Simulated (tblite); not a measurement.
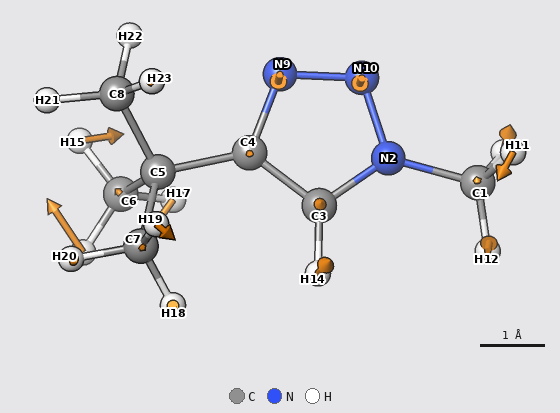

This is a relaxation of C$_{7}$H$_{13}$N$_{3}$. The starting structure is drawn; orange arrows show the displacements, at their true length. The two geometries are superimposed by the best rigid fit.

The picture is a ball-and-stick view, seen face on.

Computed with tblite 0.8.0, GFN2-xTB geometry optimisation, gas phase. 

Which element moves most?

Answer. Hydrogen: up to 1.04 Å, against 0.56 Å for nitrogen.

What did the optimiser do to the structure, and how much energy did it gain?

Answer. The energy falls by 54.8 kJ/mol in 129 geometry steps. An H atom moves most after the best rigid fit: 1.04 Å. By element the largest moves are H 1.04 Å, N 0.56 Å, C 0.22 Å. Near-neighbour distances that change, for instance: C–H 1.126 → 1.087 Å, C–N 1.458 → 1.432 Å, C–C 1.507 → 1.532 Å, C–N 1.335 → 1.354 Å. Bond angles that change, for instance: C–C–H 125.9° → 133.1°, H–C–H 114.2° → 108.7°, C–C–H 105.3° → 110.5°. Among other motions, torsion angles change about C–N by about 50°, C–C by about 50°, C–C by about 25°. The run took 0.83 s on 1 thread of Arm Neoverse V2, on a shared host.
